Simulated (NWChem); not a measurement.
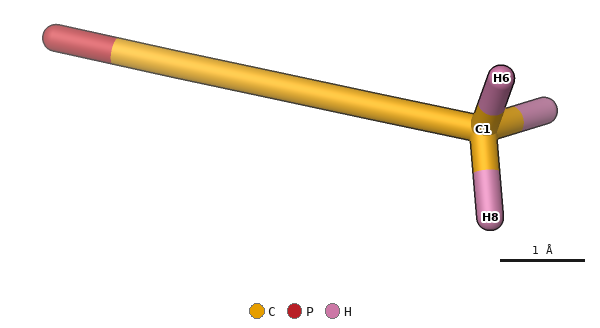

The structure (stick view, seen at a tilt; atoms are numbered from 1 in the order of the input). Bond lengths as drawn: C–C 1.21 to 1.44 Å, C–H 1.09 Å and C–P 1.57 Å.

## Energy and gradient calculation of C4H3P

C4H3P, SMILES CC#CC#P, computed with HF/3-21G, RHF (NWChem 7.3.0).

The geometry comes from this level: GFN2-xTB.

## The program's output
```
energy = -13368.162947 eV
forces (eV/A):
C    -0.20708   -0.53880    0.58210
C     0.78398    1.97497   -2.15757
C    -0.83396   -2.11093    2.27584
C     0.37718    0.96859   -1.00216
P    -0.10274   -0.26565    0.26436
H     0.02422   -0.18671   -0.14115
H    -0.21860    0.09338    0.03450
H     0.17699    0.06510    0.14414
dipole (e A): [-0.1441 -0.3961  0.4307]
```

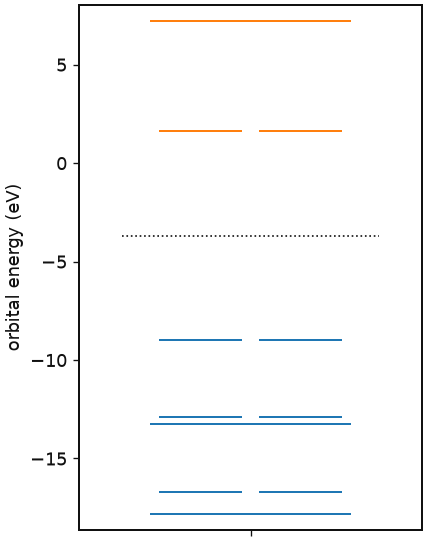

Orbital energies near the frontier; the dotted line parts filled from empty levels, and levels within 0.02 eV of each other stand side by side. Highest filled −8.98 eV, lowest empty 1.61 eV, 10.59 eV apart.

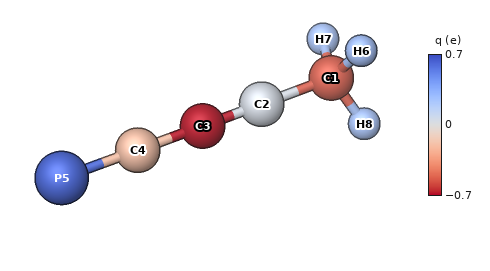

Mulliken charges, as the colour of each atom (ball-and-stick view, seen at a tilt; atoms are numbered from 1 in the order of the input). By element: C −0.67 to +0.04, P +0.58 and H +0.26 e.

This output came from the following input.

## The input
```python
from ase import Atoms
from ase.calculators.nwchem import NWChem

atoms = Atoms('CCCCPHHH', positions=[
    [-0.377780, -1.029180, 1.116250],
    [-0.035860, -0.081530, 0.088730],
    [0.260920, 0.715600, -0.778760],
    [0.584460, 1.594480, -1.734130],
    [0.968190, 2.630100, -2.844120],
    [-0.596500, -0.508660, 2.049670],
    [0.452790, -1.716800, 1.282950],
    [-1.256210, -1.604010, 0.819410],
])

calc = NWChem(
    label='m1',
    theory='scf',
    memory='2200 mb',
    basis='3-21G',
    basispar='spherical bse',
    scf={'nopen': '0', 'rhf': None, 'thresh': '1e-08', 'maxiter': '80'},
)
atoms.calc = calc

forces = atoms.get_forces()
print(f"energy = {atoms.get_potential_energy():.6f} eV")
print("forces (eV/A):")
for s, f in zip(atoms.symbols, forces):
    print(f"{s:2s} {f[0]:10.5f} {f[1]:10.5f} {f[2]:10.5f}")
print("dipole (e A):", atoms.get_dipole_moment().round(4))
```

## File m1.nwi
```
title "m1"

permanent_dir m1

scratch_dir m1

start m1

geometry units angstrom nocenter noautosym noautoz
  C  -3.7778000000000000e-01 -1.0291800000000000e+00 1.1162500000000000e+00
  C  -3.5860000000000003e-02 -8.1530000000000005e-02 8.8730000000000003e-02
  C  2.6091999999999999e-01 7.1560000000000001e-01 -7.7876000000000001e-01
  C  5.8445999999999998e-01 1.5944799999999999e+00 -1.7341299999999999e+00
  P  9.6819000000000000e-01 2.6301000000000001e+00 -2.8441200000000002e+00
  H  -5.9650000000000003e-01 -5.0866000000000000e-01 2.0496699999999999e+00
  H  4.5279000000000003e-01 -1.7168000000000001e+00 1.2829500000000000e+00
  H  -1.2562100000000000e+00 -1.6040099999999999e+00 8.1940999999999997e-01
end

memory 2200 mb

basis spherical bse noprint
   * library 3-21G
end

scf
  nopen 0
  rhf
  thresh 1e-08
  maxiter 80
end

task scf gradient
```

Launch command:
```bash
export ASE_NWCHEM_COMMAND="nwchem PREFIX.nwi > PREFIX.nwo"
python run.py
```

## Key numbers

```json
{"quantity": "outcome", "value": "converged"}
{"quantity": "total energy", "value": "−491.270931 hartree"}
{"quantity": "basis functions", "value": "55"}
{"quantity": "largest force", "value": "3.214 eV/Å"}
{"quantity": "HOMO", "value": "−8.98 eV"}
{"quantity": "LUMO", "value": "1.61 eV"}
{"quantity": "dipole moment", "value": "2.89 D"}
{"quantity": "hardware", "value": "1 thread of Intel Xeon (Sapphire Rapids), 16 GiB of memory available, shared host"}
{"quantity": "wall time", "value": "3.6 s"}
{"quantity": "peak memory", "value": "0.096 GiB"}
```
